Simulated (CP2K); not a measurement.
Consider 1,3-dithiolane at its PBE geometry (Å).

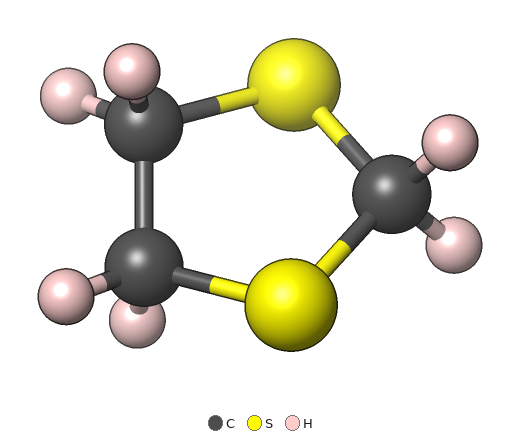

The molecule (carbon dark grey, sulfur yellow, hydrogen pink).

```xyz
11

C    -0.6665    0.9984   -0.1947
C    -1.1352   -0.4148    0.1252
S     0.2102   -1.2362    1.0347
C     1.5814   -0.5116    0.0612
S     0.9649    0.8556   -0.9893
H    -0.6056    1.6103    0.7147
H    -1.3259    1.4966   -0.9201
H    -2.0108   -0.4175    0.7906
H    -1.3803   -0.9670   -0.7916
H     2.3364   -0.1539    0.7722
H     2.0315   -1.2598   -0.6030
```

Method: CP2K XAS_TDP, all-electron GAPW, PBEh(45%), aug-cc-pVDZ, TDA, GW2X-corrected core level, no relativity.

Predict the bright core excitations at the C K edge.

Leading lines: C1 289.37 eV and C4 289.56 eV. The leading line of an atom is its first one with 35 % of the strongest within 2.5 eV of its lowest line over the strength cut. Core ionisation energies at this level: C1 292.63 and C4 292.69 eV.

The first six lines of each atom with a strength over 0.0015:

```csv
atom,energy (eV),states,"strength, one atom",above the computed threshold
"C1 (bonded to C, S and 2 H), 2 alike",289.37,1,0.0386,
,290.44,1,0.0152,
,290.96,1,0.0215,
,291.30,1,0.0049,
,291.42,1,0.0016,
,292.32,1,0.0098,
C4 (bonded to 2 S and 2 H),289.47,1,0.0204,
,289.56,1,0.0592,
,290.62,1,0.0080,
,291.12,1,0.0214,
,291.55,1,0.0095,
,291.76,1,0.0033,
```

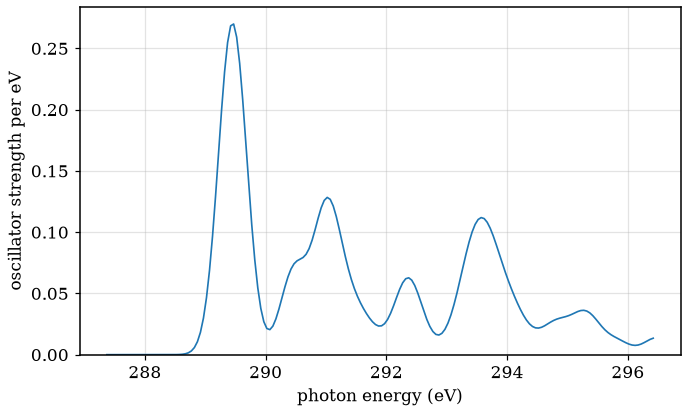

All atoms added, broadened by 0.5 eV.

Lines are vertical, at one geometry, with no vibrational structure. GW2X ionisation energies and lines can be off by 1 to 2 eV either way, and a good line position may hide errors that cancel. These values hold no scalar relativity, about 0.1 eV for C 1s. Rydberg lines, and the discretised continuum above threshold, depend on the basis and the box.

Run time: 38 s on 2 threads of Arm Neoverse V1, shared host (CP2K, core-level spectrum, PBEh(45%), all-electron, C3H6S2, 11 atoms, basis aug-cc-pVDZ).

[Banner, clock and machine lines of the logs are left out without a mark of their own.]

[Logs are printed without paths, hosts, clocks, repeated set-up lines and the standing remarks that a program may print on its own settings, such as how far it seeks lower states.]

[Hosts, paths, dates, database ids (printed as entryN), source tags and the programs' standing remarks are cut or masked in the printed files.]
